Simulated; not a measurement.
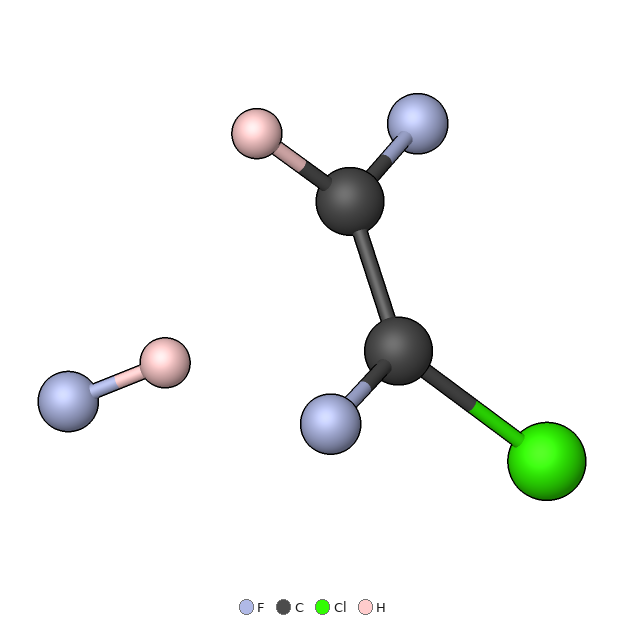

Sticks follow a distance rule. Harmonic vibrations computed with RKS PBE0-D4/def2-TZVP at a stationary point of the same level.

How many imaginary frequencies does it have?

Answer. A minimum: no imaginary frequency, and the lowest mode lies at 28 cm⁻¹.

List the wavenumbers.

Answer. 18 modes: 28, 38, 106, 197, 298, 332, 365, 409, 519, 593, 713, 828, 1197, 1245, 1313, 1763, 3236, 3977 cm⁻¹.

Time and hardware: the PBE0-D4/def2-TZVP vibrational analysis behind this (8 atoms in its input) took 1.7 min of wall time on 4 threads of virtual AMD Turin. The host was shared, so the time is rough. The program was a development build.
